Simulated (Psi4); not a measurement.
# CHClGaNO (SMILES O=C=[N][GaH][Cl]): HF/3-21G

What is the vertical ionisation energy of CHClGaNO at HF/3-21G? 

The results are computed with Psi4 1.11.

## (1) Starting point

CHClGaNO: 6 atoms, total charge 0, spin state singlet. SMILES: `O=C=[N][GaH][Cl]`. Geometry: relaxed at PBE0-D4/def2-TZVP. This is one conformer, not always the lowest.

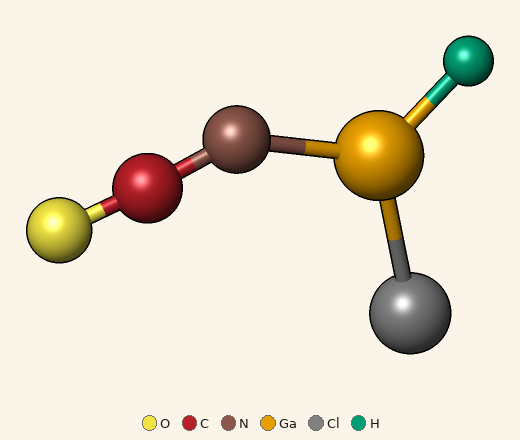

The structure, seen from a chosen angle (oxygen yellow, carbon red, nitrogen brown, gallium amber, chlorine grey, hydrogen teal).

## (2) The energy at HF/3-21G

File calc.dat:

```
memory 1.6 GB

molecule molecule1 {
  O     -0.700200    -2.626600    -0.696700
  C     -0.691800    -1.486000    -0.467600
  N     -0.756800    -0.304700    -0.247900
  Ga     0.248500     1.124400     0.275700
  Cl     2.297400     0.694600     0.677800
  H     -0.354900     2.534400     0.412700
  units angstrom
  symmetry c1
}

set globals {
  basis 3-21G
  puream true
  scf_type pk
}

energy('hf')
print_variables()
```

On the command line:

```bash
$ psi4 -n 1 calc.dat calc.out
```

calc.out:

```text
[...]
  Running in c1 symmetry.
[...]
  Nuclear repulsion =  378.168382856798132
[...]
  Multiplicity = 1
[...]
  Nalpha       = 35
  Nbeta        = 35
[...]
    Number of basis functions: 64
[...]
   @RHF iter   1: -2537.61544572718321   -4.42561e+00   1.32753e-02 DIIS/ADIIS
[...]
   @RHF iter   9: -2538.07706326366133   -2.76514e-08   7.89358e-07 DIIS
[...]
    Orbital Energies [Eh]
    ---------------------
    Doubly Occupied:
       1A   -376.537033     2A   -104.102054     3A    -48.065243
       4A    -42.325456     5A    -42.323980     6A    -42.323133
       7A    -20.523746     8A    -15.517834     9A    -11.367534
      10A    -10.496630    11A     -7.959650    12A     -7.956460
      13A     -7.956224    14A     -6.443293    15A     -4.519108
      16A     -4.517581    17A     -4.514824    18A     -1.488600
      19A     -1.269516    20A     -1.206541    21A     -1.200331
      22A     -1.196922    23A     -1.196815    24A     -1.191489
      25A     -1.087592    26A     -0.752519    27A     -0.701797
      28A     -0.656360    29A     -0.653217    30A     -0.569541
      31A     -0.510171    32A     -0.481764    33A     -0.465168
      34A     -0.440693    35A     -0.436359
[...]
  @RHF Final Energy: -2538.07706326366133
   => Energetics <=
    Nuclear Repulsion Energy =            378.1683828567981323
    One-Electron Energy =               -4286.5803077720229339
    Two-Electron Energy =                1370.3348616515638696
    Total Energy =                      -2538.0770632636613300
[...]
 Multipole Moments:
 ------------------------------------------------------------------------------------
     Multipole            Electronic (a.u.)      Nuclear  (a.u.)        Total (a.u.)
 ------------------------------------------------------------------------------------
 L = 1.  Multiply by 2.5417464519 to convert [e a0] to [Debye]
 Dipole X            :          0.5199339           -1.0890855           -0.5691516
 Dipole Y            :          4.9054539           -3.8438148            1.0616392
 Dipole Z            :          1.1000030           -1.0242108            0.0757923
 Magnitude           :                                                    1.2069613
[...]
```

Run time: 2 s. Hardware: 1 thread of Intel Xeon at 2.60GHz (Ice Lake), shared host; peak memory 0.23 GiB.

## (3) The doublet cation, same level

File chclgano.in:

```
memory 1600 MB

molecule {
  1 2
  O     -0.700200    -2.626600    -0.696700
  C     -0.691800    -1.486000    -0.467600
  N     -0.756800    -0.304700    -0.247900
  Ga     0.248500     1.124400     0.275700
  Cl     2.297400     0.694600     0.677800
  H     -0.354900     2.534400     0.412700
  symmetry c1
}

set basis 3-21G
set reference uhf
set puream true
set scf_type pk
set maxiter 100

e, wfn = energy("hf", return_wfn=True)
```

On the command line:

```bash
$ psi4 chclgano.in chclgano.out -n 1
```

chclgano.out:

```text
[...]
  Running in c1 symmetry.
[...]
  Nuclear repulsion =  378.168382856798132
[...]
  Multiplicity = 2
[...]
  Nalpha       = 35
  Nbeta        = 34
[...]
    Number of basis functions: 64
[...]
   @UHF iter   1: -2537.17224867910545   -3.98242e+00   1.39379e-02 DIIS/ADIIS
[...]
   @UHF iter  14: -2537.71464153614806   -2.05641e-08   6.73182e-07 DIIS
[...]
   @S^2 Observed:                9.290957452E-01
[...]
    Orbital Energies [Eh]
    ---------------------
    Alpha Occupied:
       1A   -376.733640     2A   -104.273744     3A    -48.262319
       4A    -42.522095     5A    -42.521061     6A    -42.520180
       7A    -20.913362     8A    -15.882587     9A    -11.654132
      10A    -10.667432    11A     -8.131030    12A     -8.126571
      13A     -8.126567    14A     -6.640836    15A     -4.715127
      16A     -4.715122    17A     -4.713020    18A     -1.854149
      19A     -1.617340    20A     -1.401483    21A     -1.400266
      22A     -1.397480    23A     -1.393747    24A     -1.393235
      25A     -1.258240    26A     -1.075082    27A     -1.037369
      28A     -1.017128    29A     -0.983642    30A     -0.873728
      31A     -0.804176    32A     -0.743309    33A     -0.663330
      34A     -0.639465    35A     -0.629506
[...]
  @UHF Final Energy: -2537.71464153614806
   => Energetics <=
    Nuclear Repulsion Energy =            378.1683828567981323
    One-Electron Energy =               -4270.5316725818011037
    Two-Electron Energy =                1354.6486481888550770
    Total Energy =                      -2537.7146415361480649
  UHF NO Occupations:
  HONO-2 :   33  A 1.9958574
  HONO-1 :   34  A 1.9143576
  HONO-0 :   35  A 1.0000000
  LUNO+0 :   36  A 0.0856424
  LUNO+1 :   37  A 0.0041426
[...]
 Multipole Moments:
 ------------------------------------------------------------------------------------
     Multipole            Electronic (a.u.)      Nuclear  (a.u.)        Total (a.u.)
 ------------------------------------------------------------------------------------
 L = 1.  Multiply by 2.5417464519 to convert [e a0] to [Debye]
 Dipole X            :         -1.1421782           -1.0890855           -2.2312636
 Dipole Y            :          2.7567883           -3.8438148           -1.0870265
 Dipole Z            :          0.2767721           -1.0242108           -0.7474387
 Magnitude           :                                                    2.5920703
[...]
```

Run time: 2.2 s. Hardware: 1 thread of Intel Xeon at 2.60GHz (Ice Lake), shared host; peak memory 0.23 GiB.

## (4) Summary of results

Level: HF/3-21G.

| quantity | value |
| --- | --- |
| singlet CHClGaNO: total energy | -2538.07706 Eh |
| singlet CHClGaNO: dipole moment | 3.07 D |
| singlet CHClGaNO: HOMO energy | -11.87 eV |
| singlet CHClGaNO: LUMO energy | 0.91 eV |
| singlet CHClGaNO: HOMO–LUMO gap | 12.79 eV |
| doublet cation: total energy | -2537.71464 Eh |
| doublet cation: HOMO energy (highest over α and β) | -17.08 eV |
| doublet cation: LUMO energy (lowest over α and β) | -7.95 eV |
| doublet cation: ⟨S²⟩ | 0.929 |
| vertical ionisation energy (to the doublet cation) | 9.862 eV |

What this shows: Removing an electron at fixed nuclei costs 9.86 eV (227 kcal/mol). −ε(HOMO) before ionisation, 11.87 eV, is 2.01 eV above this ionisation energy. ⟨S²⟩ (doublet cation) is 0.93 where a pure doublet has 0.75: the reference is spin-contaminated.
